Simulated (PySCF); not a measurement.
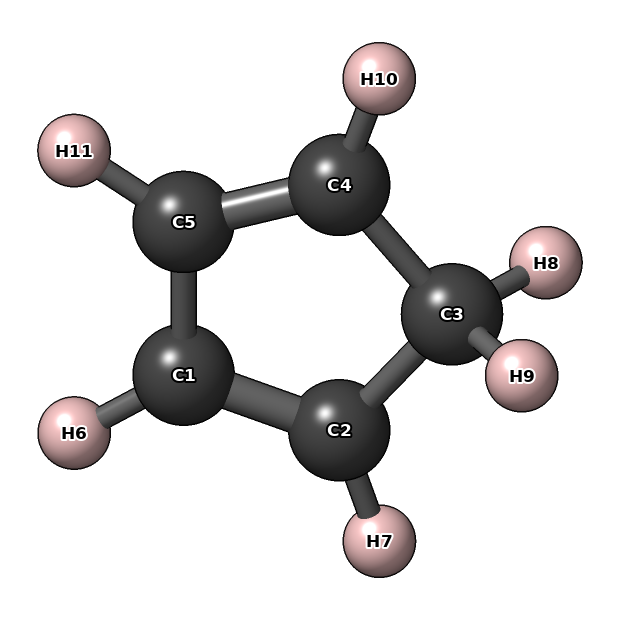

The thickness of each stick grows with its Mayer bond order. Computed geometry: PBE0-D3(BJ)/def2-SVP optimisation. No frequency run is at hand to confirm it as a minimum. Computed with PBE0/pcSseg-1 in chloroform (IEF-PCM) (PySCF 2.14.0).

> Which bond has the highest Mayer bond order?

C1–C2 and C4–C5, 1.76, at a length of 1.351 Å.

List the Mayer bond orders of C1–C5, C2–C3, C3–H8, C1–C2, C2–H7, C1–H6 (one bond of each equivalent set).

| bond | Mayer order | length (Å) |
| --- | --- | --- |
| C1–C5 | 1.10 | 1.463 |
| C2–C3 | 1.06 | 1.495 |
| C3–H8 | 0.91 | 1.107 |
| C1–C2 | 1.76 | 1.351 |
| C2–H7 | 0.98 | 1.091 |
| C1–H6 | 0.98 | 1.092 |

The PBE0/pcSseg-1 NMR shielding run behind this (11 atoms in its input) took 10 s of wall time on one thread (processor not recorded).
